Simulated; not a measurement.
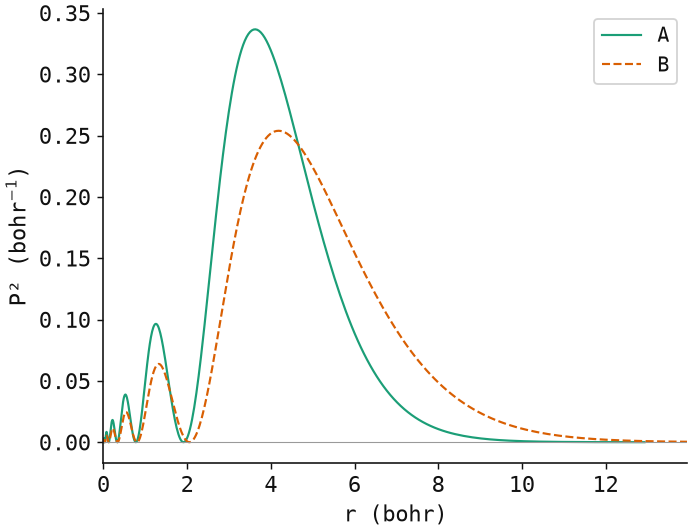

Two nuclei with the same 55 electrons, [Xe] 6s1 (high spin), were computed: Ba⁺; Cs. The calculation used the in-house radial solver at this level: scalar-relativistic Kohn-Sham, LB94 model potential, spin-polarised, spherical densities, finite nucleus.

The plot shows P² of the 6s up orbital in both runs (large components where relativistic).

Q: Assign A and B.

Answer: A is Ba⁺ (⟨r⟩ = 4.06 bohr, eigenvalue −11.1 eV); B is Cs (⟨r⟩ = 4.98 bohr, eigenvalue −4.64 eV). The larger nuclear charge pulls the orbital in.

Time and hardware: of two timed runs behind this, the shorter took 11 s of wall time and the longer 15 s, on one thread (processor not recorded).
